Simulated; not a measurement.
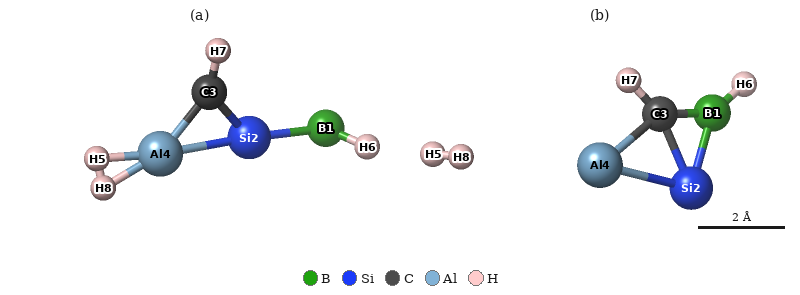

The structure of CH₄AlBSi before (left) and after (right) a relaxation, at one scale.

The picture is a ball-and-stick view, seen at a tilt.



The calculation used RKS PBE-D4/def2-SVP. Settings: force threshold 0.03 eV/Å; at most 250 steps.

**Summarise the run.**

The energy falls by 541.4 kJ/mol in 25 geometry steps. The largest force component goes from 5.5 to 0.018 eV/Å. The largest move after the best rigid fit is that of H6, 1.67 Å. Largest moves by element: H 1.67 Å, Si 1.63 Å, Al 1.37 Å, C 1.37 Å, B 0.78 Å. Some distances before and after: Al4–H5 1.520 → 4.083 Å, B1–C3 3.419 → 1.468 Å, Al4–H8 1.575 → 3.343 Å, C3–Al4 1.855 → 2.211 Å. New bonds form, among them: B1–C3 (3.42 → 1.47 Å). Bonds break, among them: Al4–H5 (1.52 → 4.08 Å), Al4–H8 (1.57 → 3.34 Å). Among the angles between lasting bonds that change: B1–Si2–C3 131.2° → 44.7°, B1–Si2–Al4 176.4° → 102.2°, Al4–C3–H7 149.1° → 79.5°.

The run behind this (8 atoms in its input) took 47 s of wall time on 2 threads of Arm Neoverse V1. Command: `dft run in.yaml --threads 2 --pin off --events-out ev --progress --plain --max-ram 4352MiB`. The host was shared with other jobs. The program was a development build.
